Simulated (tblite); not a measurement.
**Frequency calculation, with input and output: C₃H₇BF₃Si**

The run: frequency calculation of C₃H₇BF₃Si, multiplicity 2. Method and program: GFN2-xTB harmonic vibrations, gas phase (tblite 0.8.0).

It belongs to a series of runs on one base structure; here: H removed from B.

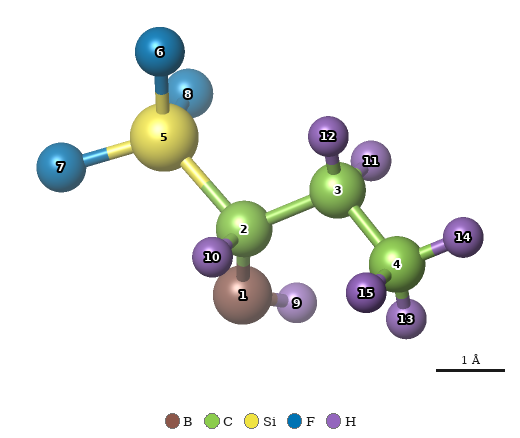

The input geometry (ball-and-stick view, seen at a tilt; atoms are numbered from 1 in the order of the input). Bond lengths as drawn: B–C 1.54 Å, B–H 1.16 Å, C–C 1.52 to 1.55 Å, C–H 1.09 to 1.10 Å, C–Si 1.89 Å and F–Si 1.59 Å.

### Key numbers

```csv
quantity,value
outcome,converged
total energy,−740.9311 eV
zero-point energy,63.4710 kcal/mol
hardware,"1 CPU thread, shared host"
peak memory,0.18 GiB
```

### Input file
```
{"job": {"kind": "ir", "xc": "GFN2-xTB", "basis": "xTB"}, "charge": 0, "multiplicity": 2}
B     -0.289257    -1.267213     1.324616
C     -0.359452     0.053048     0.525750
C      0.680666     0.251456    -0.606620
C      2.079760     0.419121    -0.029439
Si    -2.130026    -0.001668    -0.135932
F     -2.467671     1.170129    -1.159115
F     -3.267444     0.115020     0.968035
F     -2.512247    -1.311422    -0.951139
H      0.204248    -2.268021     0.999464
H     -0.317718     0.944272     1.164313
H      0.662739    -0.613187    -1.271685
H      0.424316     1.134084    -1.197873
H      2.347042    -0.448042     0.570547
H      2.810391     0.528712    -0.827843
H      2.130240     1.301700     0.605009
```

The first line tells a small driver script what to run in tblite; the rest is the geometry in Å.

Launch command:
```bash
OMP_NUM_THREADS=1 python <driver script> task.json out
```

### The program's output
```
mode    cm-1     km/mol
  1      33.5      0.15
  2      80.5      0.91
  3      98.8      2.48
  4     138.3      0.56
  5     176.0      1.13
  6     187.4      7.78
  7     216.8      9.15
  8     236.5     21.30
  9     245.3     56.35
 10     269.0     20.25
 11     329.7     14.21
 12     371.2     43.65
 13     431.6     10.30
 14     702.5      6.62
 15     747.1     10.02
 16     825.3     12.70
 17     858.6    141.46
 18     900.7    224.77
 19     912.8    263.15
 20     932.3    146.59
 21    1013.5     58.19
 22    1029.8     37.94
 23    1060.3     35.82
 24    1095.7     11.65
 25    1115.6     48.44
 26    1236.4      2.50
 27    1280.6      1.64
 28    1328.3      8.03
 29    1413.0      3.15
 30    1490.9      0.08
 31    1497.3      4.20
 32    1502.7      1.49
 33    2694.8    116.03
 34    2894.6     26.67
 35    2960.1     37.35
 36    2991.0     25.14
 37    3029.3     49.61
 38    3033.7     40.12
 39    3037.4     20.21
```

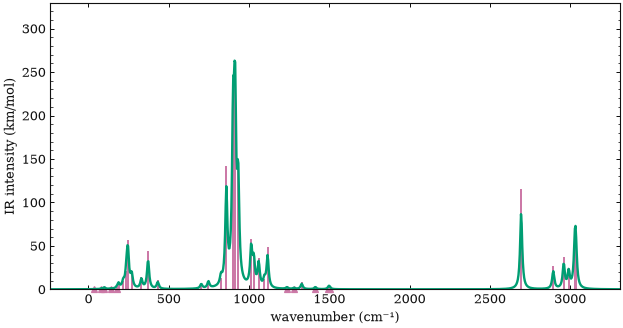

Harmonic infrared spectrum, unscaled: sticks (degenerate modes added up, dark ones marked on the axis) with a Lorentzian envelope of 16 cm⁻¹ full width, scaled to the tallest stick. 39 modes from 34 to 3037 cm⁻¹, none imaginary. The strongest line is at 913 cm⁻¹ (263 km/mol).

Run time: the GFN2-xTB harmonic vibrations run behind this (15 atoms in its input) took 0.39 s on one thread of Arm Neoverse V2. The machine was shared with other jobs, which can slow a run.
